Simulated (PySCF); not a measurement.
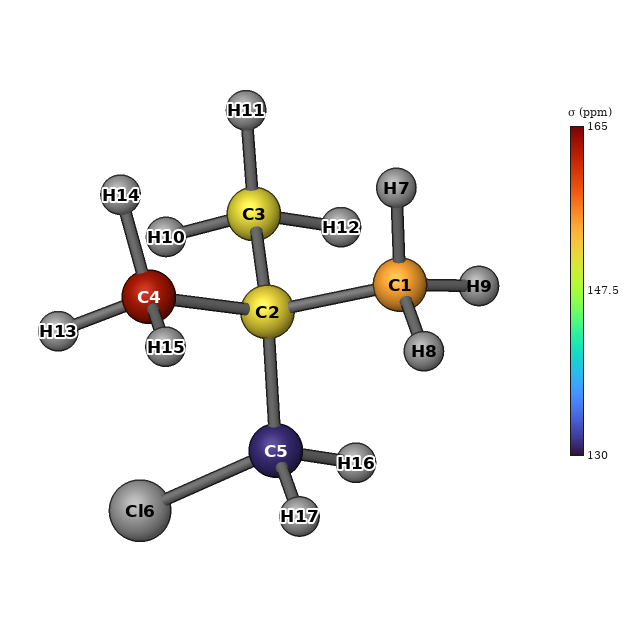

Atoms are coloured by their isotropic NMR shieldings (C only, the others grey). Geometry: a frame of a GFN2-xTB molecular-dynamics simulation, not a minimum. Method: GIAO PBE0/pcSseg-1 NMR shielding, non-relativistic, gas phase (PySCF 2.14.0).

List the isotropic NMR shieldings of the C atoms.

```
atom  σ (ppm)
  C1    154.5
  C2    151.5
  C3    151.3
  C4    162.7
  C5    131.2
```

Timing: the PBE0/pcSseg-1 NMR shielding run behind this (17 atoms in its input) needed 50 s of wall time on one thread (processor not recorded).
